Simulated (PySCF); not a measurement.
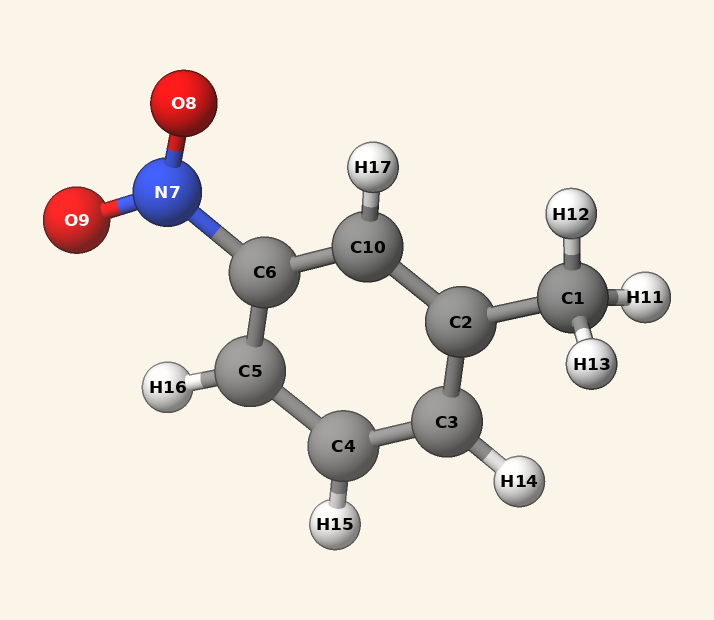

The geometry was computed by an optimisation with PBE0-D3(BJ)/def2-SVP. No frequency run is at hand to confirm it as a minimum. Method: TDDFT CAM-B3LYP/def2-SVPD, vertical, gas phase, core orbitals frozen in the response (PySCF 2.14.0), and the same with a continuum solvent (IEF-PCM, Bondi radii x 1.2, gas-phase geometry).

How do dipole (D), HOMO–LUMO gap (eV), lowest singlet (eV) change in chloroform (ε = 4.7), acetonitrile (ε = 35.7)?

```json
{"medium": "gas phase", "dipole (D)": "5.05", "HOMO–LUMO gap (eV)": "7.50", "lowest singlet (eV)": "4.07"}
{"medium": "chloroform", "dipole (D)": "6.13", "HOMO–LUMO gap (eV)": "7.21", "lowest singlet (eV)": "4.16"}
{"medium": "acetonitrile", "dipole (D)": "6.53", "HOMO–LUMO gap (eV)": "7.11", "lowest singlet (eV)": "4.20"}
```

Cost: 3 timed runs behind this (TDDFT CAM-B3LYP/def2-SVPD; inputs of 17 atoms) needed 60 to 73 s of wall time each, on one thread of Intel Xeon Platinum 8488C. The hosts were shared, so the times are rough.
